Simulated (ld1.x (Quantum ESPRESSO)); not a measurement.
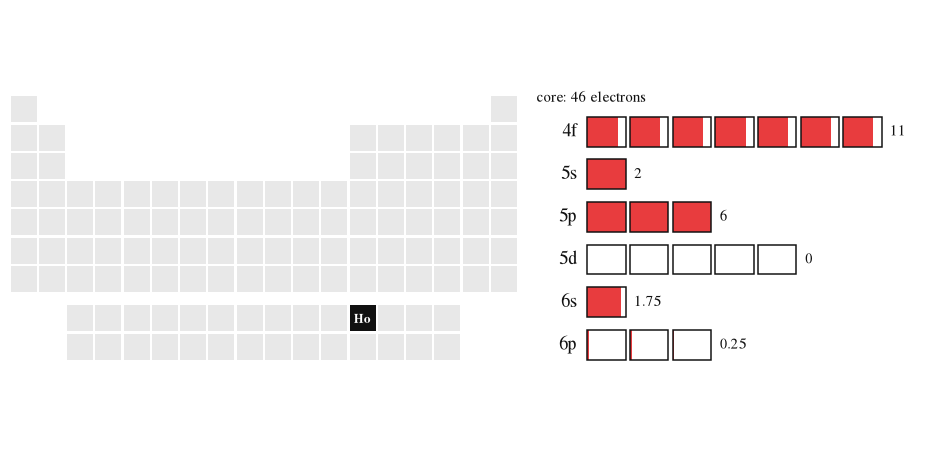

Fig. 1: Left, the place of holmium in the periodic table; right, the valence shells of the reference configuration: a box for each of the 2l + 1 orbitals, shaded by the share of the shell that is filled, with the electron count at the right.

Pseudopotential generation for Ho (part 1 of 2)

System: holmium (Ho, Z = 67), core [Kr] 4d10, reference valence 4f11 5s2 5p6 5d0 6s1.75 6p0.25, valence charge 21.
Method: PAW potential, PBE, scalar-relativistic, made with ld1.x (Quantum ESPRESSO) 7.5.

**The input**
```
 &input
   title='Ho', zed=67., rel=1, dft='PBE', iswitch=3,
   config='[Xe] 4f11 5d0 6s1.75 6p0.25',
   nld=4, rlderiv=3.20, eminld=-6.0, emaxld=5.0, deld=0.02
 /
 &inputp
   pseudotype=3, lpaw=.true., tm=.true., lloc=-1, rcloc=2.55,
   nlcc=.true., new_core_ps=.true., rcore=0.65,
   which_augfun='BESSEL', rmatch_augfun=0.55,
   file_pseudopw='Ho.UPF', file_wfcaegen='ae.wfc', file_wfcncgen='nc.wfc', file_beta='beta', file_chi='chi', file_wfcusgen='us.wfc'
 /
8
5S  1  0   2.00   0.00  1.65  1.80  0.0
6S  2  0   1.75   0.00  1.65  1.80  0.0
5P  2  1   6.00   0.00  2.00  2.35  0.0
6P  3  1   0.25   0.00  2.00  2.35  0.0
5D  3  2   0.00   0.00  2.60  2.95  0.0
5D  3  2   0.00   2.65  2.60  2.95  0.0
4F  4  3  11.00   0.00  0.65  0.80  0.0
4F  4  3   0.00   2.20  0.65  0.80  0.0
 &test
   configts(1)='4f11 5s2 5p6 5d0 6s1.75 6p0.25'
 /
```

**Input of the test run**
```
 &input
   title='Ho', zed=67., rel=1, dft='PBE', iswitch=2,
   config='[Xe] 4f11 5d0 6s1.75 6p0.25'
 /
 &test
   file_pseudo='Ho.UPF', nconf=8,
   configts(1)='4f11 5s2 5p6 5d0 6s1.75 6p0.25',
   configts(2)='4f11 5s2 5p6 5d0 6s2 6p0',
   configts(3)='4f11 5s2 5p6 5d0 6s1 6p0',
   configts(4)='4f11 5s2 5p6 5d0 6s0 6p0',
   configts(5)='4f10 5s2 5p6 5d0 6s0 6p0',
   configts(6)='4f10 5s2 5p6 5d0 6s2 6p0',
   configts(7)='4f11 5s2 5p6 5d0 6s0 6p1',
   configts(8)='4f11 5s2 5p6 5d0 6s1.5 6p0'
 /
```

Hardware: 1 CPU thread, shared host.

Run as:
```bash
ld1.x < Ho.in > Ho.out
```

**Log**
```
     Program LD1 v.7.5
     --------------------------- All-electron run ----------------------------

     Ho
     scalar relativistic calculation

     atomic number is 67.00
     dft =PBE   lsd =0 sic =0 latt =0  beta=0.20 tr2=1.0E-14
     Exchange-correlation= PBE
                           (   1   4   3   4   0   0   0)
     mesh =1265 r(mesh) =  99.01857 a.u. xmin = -7.00 dx = 0.01250
     1 Ry =  13.60569312 eV, c = 137.03599908

     n l     nl                  e(Ry)          e(Ha)          e(eV)
     1 0     1S 1( 2.00)     -4079.2733     -2039.6366    -55501.3405
     2 0     2S 1( 2.00)      -682.3395      -341.1697     -9283.7014
     2 1     2P 1( 6.00)      -604.4409      -302.2205     -8223.8376
     3 0     3S 1( 2.00)      -152.4178       -76.2089     -2073.7498
     3 1     3P 1( 6.00)      -128.6177       -64.3089     -1749.9332
     4 0     4S 1( 2.00)       -30.1276       -15.0638      -409.9070
     4 1     4P 1( 6.00)       -22.2973       -11.1487      -303.3705
     3 2     3D 1(10.00)       -98.4425       -49.2213     -1339.3787
     5 0     5S 1( 2.00)        -3.7317        -1.8658       -50.7721
     5 1     5P 1( 6.00)        -1.9300        -0.9650       -26.2595
     4 2     4D 1(10.00)       -11.7255        -5.8628      -159.5342
     4 3     4F 1(11.00)        -0.2591        -0.1296        -3.5257
     5 2     5D 1( 0.00)        -0.0968        -0.0484        -1.3164
     6 0     6S 1( 1.75)        -0.2949        -0.1474        -4.0120
     6 1     6P 1( 0.25)        -0.0974        -0.0487        -1.3252

     final scf error:  8.1E-15 reached in  26 iterations

     Etot =  -25232.655160 Ry,  -12616.327580 Ha, -343307.762781 eV

     Ekin =   27292.025284 Ry,   13646.012642 Ha,  371326.920719 eV
     Encl =  -61838.499666 Ry,  -30919.249833 Ha, -841355.649636 eV
     Eh   =    9854.297258 Ry,    4927.148629 Ha,  134074.544432 eV
     Exc  =    -540.478036 Ry,    -270.239018 Ha,   -7353.578296 eV

     normalization and overlap integrals

     s(1S/1S) =  1.000000  <r> =   0.0207  <r2> =    0.0006  r(max) =   0.0132
     s(2S/2S) =  1.000000  <r> =   0.0881  <r2> =    0.0092  r(max) =   0.0749
     s(2P/2P) =  1.000000  <r> =   0.0781  <r2> =    0.0074  r(max) =   0.0605
     s(3S/3S) =  1.000000  <r> =   0.2298  <r2> =    0.0604  r(max) =   0.2113
     s(3P/3P) =  1.000000  <r> =   0.2289  <r2> =    0.0607  r(max) =   0.2086
     s(4S/4S) =  1.000000  <r> =   0.5188  <r2> =    0.3038  r(max) =   0.4821
     s(4P/4P) =  1.000000  <r> =   0.5501  <r2> =    0.3443  r(max) =   0.5068
     s(3D/3D) =  1.000000  <r> =   0.2079  <r2> =    0.0507  r(max) =   0.1687
     s(5S/5S) =  1.000000  <r> =   1.2767  <r2> =    1.8373  r(max) =   1.1420
     s(5P/5P) =  1.000000  <r> =   1.5207  <r2> =    2.6396  r(max) =   1.2941
     s(4D/4D) =  1.000000  <r> =   0.5964  <r2> =    0.4131  r(max) =   0.5261
     s(4F/4F) =  1.000001  <r> =   0.8551  <r2> =    1.0265  r(max) =   0.5261
     s(5D/5D) =  1.000000  <r> =   3.4873  <r2> =   15.8485  r(max) =   2.0809
     s(6S/6S) =  1.000000  <r> =   4.0384  <r2> =   18.6126  r(max) =   3.3882
     s(6P/6P) =  1.000000  <r> =   5.8759  <r2> =   40.0440  r(max) =   4.7484

     ------------------------ End of All-electron run ------------------------

     --------------------- Generating PAW atomic setup --------------------

      Generating local potential from pseudized AE potential:
      Matching radius rcloc =   2.5500

      Local pseudo, rcloc= 2.574 Estimated cut-off energy=     3.75 Ry

      Computing core charge for nlcc:

       r > 0.65 : true rho core
      Core charge pseudized with two Bessel functions
      Integrated core pseudo-charge :  26.68
      Wfc-us  5S rcutus= 1.814  Estimated cut-off energy=    16.17 Ry
      Wfc-us  6S rcutus= 1.814  Estimated cut-off energy=    30.92 Ry
      Wfc-us  5P rcutus= 2.329  Estimated cut-off energy=    15.61 Ry
      Wfc-us  6P rcutus= 2.329  Estimated cut-off energy=    28.50 Ry
      Wfc-us  5D rcutus= 2.916  Estimated cut-off energy=    13.27 Ry
      Wfc-us  5D rcutus= 2.916  Estimated cut-off energy=    12.57 Ry
      Wfc-us  4F rcutus= 0.795  Estimated cut-off energy=   246.34 Ry
      Wfc-us  4F rcutus= 0.795  Estimated cut-off energy=   258.37 Ry

     Required augmentation: BESSEL   radius:    0.550000
     Suggested rho cutoff for augmentation: 505.33 Ry

     Estimated PAW energy = -829.550230 Ryd

     The PAW screened D coefficients
     1.24932     0.48156     0.00000     0.00000     0.00000     0.00000
     0.00000     0.00000
     0.48156     0.12625     0.00000     0.00000     0.00000     0.00000
     0.00000     0.00000
     0.00000     0.00000    -1.04365    -0.09642     0.00000     0.00000
     0.00000     0.00000
     0.00000     0.00000    -0.09642    -0.09826     0.00000     0.00000
     0.00000     0.00000
     0.00000     0.00000     0.00000     0.00000    -0.12953    -0.00605
     0.00000     0.00000
     0.00000     0.00000     0.00000     0.00000    -0.00605     0.37206
     0.00000     0.00000
     0.00000     0.00000     0.00000     0.00000     0.00000     0.00000
   -19.00836   -11.26123
     0.00000     0.00000     0.00000     0.00000     0.00000     0.00000
   -11.26123    -7.44828

     The PAW descreened D coefficients (US)
    -6.71789    -1.97208     0.00000     0.00000     0.00000     0.00000
     0.00000     0.00000
    -1.97208    -0.65678     0.00000     0.00000     0.00000     0.00000
     0.00000     0.00000
     0.00000     0.00000     0.25324    -1.39313     0.00000     0.00000
     0.00000     0.00000
     0.00000     0.00000    -1.39313    -0.87242     0.00000     0.00000
     0.00000     0.00000
     0.00000     0.00000     0.00000     0.00000     1.34800     2.67976
     0.00000     0.00000
     0.00000     0.00000     0.00000     0.00000     2.67976     2.70154
     0.00000     0.00000
     0.00000     0.00000     0.00000     0.00000     0.00000     0.00000
   -18.14827   -10.64061
     0.00000     0.00000     0.00000     0.00000     0.00000     0.00000
   -10.64061    -6.98189

     ------------------- End of pseudopotential generation -------------------

     --------------------------- All-electron run ----------------------------

     Ho
     scalar relativistic calculation

     atomic number is 67.00
     dft = SLA  PW   PBX  PBC   lsd =0 sic =0 latt =0  beta=0.20 tr2=1.0E-14
     Exchange-correlation=  SLA  PW   PBX  PBC
                           (   1   4   3   4   0   0   0)
     mesh =1265 r(mesh) =  99.01857 a.u. xmin = -7.00 dx = 0.01250
     1 Ry =  13.60569312 eV, c = 137.03599908

     n l     nl                  e(Ry)          e(Ha)          e(eV)
     1 0     1S 1( 2.00)     -4079.2733     -2039.6366    -55501.3405
     2 0     2S 1( 2.00)      -682.3395      -341.1697     -9283.7014
     2 1     2P 1( 6.00)      -604.4409      -302.2205     -8223.8376
     3 0     3S 1( 2.00)      -152.4178       -76.2089     -2073.7498
     3 1     3P 1( 6.00)      -128.6177       -64.3089     -1749.9332
     4 0     4S 1( 2.00)       -30.1276       -15.0638      -409.9070
     4 1     4P 1( 6.00)       -22.2973       -11.1487      -303.3705
     3 2     3D 1(10.00)       -98.4425       -49.2213     -1339.3787
     5 0     5S 1( 2.00)        -3.7317        -1.8658       -50.7721
     5 1     5P 1( 6.00)        -1.9300        -0.9650       -26.2595
     4 2     4D 1(10.00)       -11.7255        -5.8628      -159.5342
     4 3     4F 1(11.00)        -0.2591        -0.1296        -3.5257
     5 2     5D 1( 0.00)        -0.0968        -0.0484        -1.3164
     6 0     6S 1( 1.75)        -0.2949        -0.1474        -4.0120
     6 1     6P 1( 0.25)        -0.0974        -0.0487        -1.3252

     final scf error:  8.1E-15 reached in  26 iterations

     Etot =  -25232.655160 Ry,  -12616.327580 Ha, -343307.762781 eV

     Ekin =   27292.025284 Ry,   13646.012642 Ha,  371326.920719 eV
     Encl =  -61838.499666 Ry,  -30919.249833 Ha, -841355.649636 eV
     Eh   =    9854.297258 Ry,    4927.148629 Ha,  134074.544432 eV
     Exc  =    -540.478036 Ry,    -270.239018 Ha,   -7353.578296 eV

     normalization and overlap integrals

     s(1S/1S) =  1.000000  <r> =   0.0207  <r2> =    0.0006  r(max) =   0.0132
     s(2S/2S) =  1.000000  <r> =   0.0881  <r2> =    0.0092  r(max) =   0.0749
     s(2P/2P) =  1.000000  <r> =   0.0781  <r2> =    0.0074  r(max) =   0.0605
     s(3S/3S) =  1.000000  <r> =   0.2298  <r2> =    0.0604  r(max) =   0.2113
     s(3P/3P) =  1.000000  <r> =   0.2289  <r2> =    0.0607  r(max) =   0.2086
     s(4S/4S) =  1.000000  <r> =   0.5188  <r2> =    0.3038  r(max) =   0.4821
     s(4P/4P) =  1.000000  <r> =   0.5501  <r2> =    0.3443  r(max) =   0.5068
     s(3D/3D) =  1.000000  <r> =   0.2079  <r2> =    0.0507  r(max) =   0.1687
     s(5S/5S) =  1.000000  <r> =   1.2767  <r2> =    1.8373  r(max) =   1.1420
     s(5P/5P) =  1.000000  <r> =   1.5207  <r2> =    2.6396  r(max) =   1.2941
     s(4D/4D) =  1.000000  <r> =   0.5964  <r2> =    0.4131  r(max) =   0.5261
     s(4F/4F) =  1.000001  <r> =   0.8551  <r2> =    1.0265  r(max) =   0.5261
     s(5D/5D) =  1.000000  <r> =   3.4873  <r2> =   15.8485  r(max) =   2.0809
     s(6S/6S) =  1.000000  <r> =   4.0384  <r2> =   18.6126  r(max) =   3.3882
     s(6P/6P) =  1.000000  <r> =   5.8759  <r2> =   40.0440  r(max) =   4.7484

     ------------------------ End of All-electron run ------------------------

     Computing logarithmic derivative in   3.20296
     Computing logarithmic derivative in   3.20296
     Computing the partial wave expansion
     R is outside the sphere for l=    0 j= 0.00
     R is outside the sphere for l=    0 j= 0.00
     R is outside the sphere for l=    1 j= 0.00
     R is outside the sphere for l=    1 j= 0.00
     R is outside the sphere for l=    2 j= 0.00
     R is outside the sphere for l=    2 j= 0.00
     R is outside the sphere for l=    3 j= 0.00
     R is outside the sphere for l=    3 j= 0.00

     ---------------------- Testing the pseudopotential ----------------------

     Ho
     scalar relativistic calculation

     atomic number is 67.00   valence charge is 21.00
     dft = SLA  PW   PBX  PBC   lsd =0 sic =0 latt =0  beta=0.20 tr2=1.0E-14
     mesh =1265 r(mesh) =  99.01857 xmin = -7.00 dx = 0.01250

     n l     nl             e AE (Ry)        e PS (Ry)    De AE-PS (Ry)
     4 3     4F   1(11.00)       -0.25913       -0.26252        0.00339
     1 0     5S   1( 2.00)       -3.73168       -3.73001       -0.00167
     2 1     5P   1( 6.00)       -1.93004       -1.93193        0.00189
     3 2     5D   1( 0.00)       -0.09675       -0.09775        0.00100
     2 0     6S   1( 1.75)       -0.29487       -0.29479       -0.00008
     3 1     6P   1( 0.25)       -0.09740       -0.09725       -0.00015

     eps = 1.4E-15  iter = 38

     Etot =  -25232.655160 Ry,  -12616.327580 Ha, -343307.762781 eV
     Etotps =  -829.550244 Ry,    -414.775122 Ha,  -11286.606045 eV

     Ekin =     636.277522 Ry,     318.138761 Ha,    8656.996699 eV
     Encl =   -1251.103391 Ry,    -625.551695 Ha,  -17022.128798 eV
     Ehrt =     325.744620 Ry,     162.872310 Ha,    4431.981330 eV
     Ecxc =    -540.468994 Ry,    -270.234497 Ha,   -7353.455277 eV
     (Ecc =    -106.825014 Ry,     -53.412507 Ha,   -1453.428353 eV)

     ---------------------- End of pseudopotential test ----------------------
```

**Output of the test run (extracts)**
```
     ---------------------- Testing the pseudopotential ----------------------

     Ho
     scalar relativistic calculation

     atomic number is 67.00   valence charge is 21.00
     dft =SLA  PW   PBX  PBC   lsd =0 sic =0 latt =0  beta=0.20 tr2=1.0E-14
     mesh =1265 r(mesh) =  99.01857 xmin = -7.00 dx = 0.01250

     n l     nl             e AE (Ry)        e PS (Ry)    De AE-PS (Ry)
     4 3     4F   1(11.00)       -0.25913       -0.26252        0.00339
     1 0     5S   1( 2.00)       -3.73168       -3.73001       -0.00167
     2 1     5P   1( 6.00)       -1.93004       -1.93193        0.00189
     3 2     5D   1( 0.00)       -0.09675       -0.09775        0.00100
     2 0     6S   1( 1.75)       -0.29487       -0.29479       -0.00008
     3 1     6P   1( 0.25)       -0.09740       -0.09725       -0.00015

     eps = 4.2E-15  iter = 26

     Etot =  -25232.655160 Ry,  -12616.327580 Ha, -343307.762781 eV
     Etotps =  -829.550243 Ry,    -414.775122 Ha,  -11286.606040 eV

     Ekin =     636.277489 Ry,     318.138744 Ha,    8656.996254 eV
     Encl =   -1251.103346 Ry,    -625.551673 Ha,  -17022.128194 eV
     Ehrt =     325.744606 Ry,     162.872303 Ha,    4431.981139 eV
     Ecxc =    -540.468991 Ry,    -270.234496 Ha,   -7353.455238 eV
     (Ecc =    -106.825014 Ry,     -53.412507 Ha,   -1453.428353 eV)

     ---------------------- End of pseudopotential test ----------------------
```

(Continued in part 2.) Outcome of the run: generated.

Cost: the run behind this took 7.3 s (wall time) on one thread (processor not recorded).
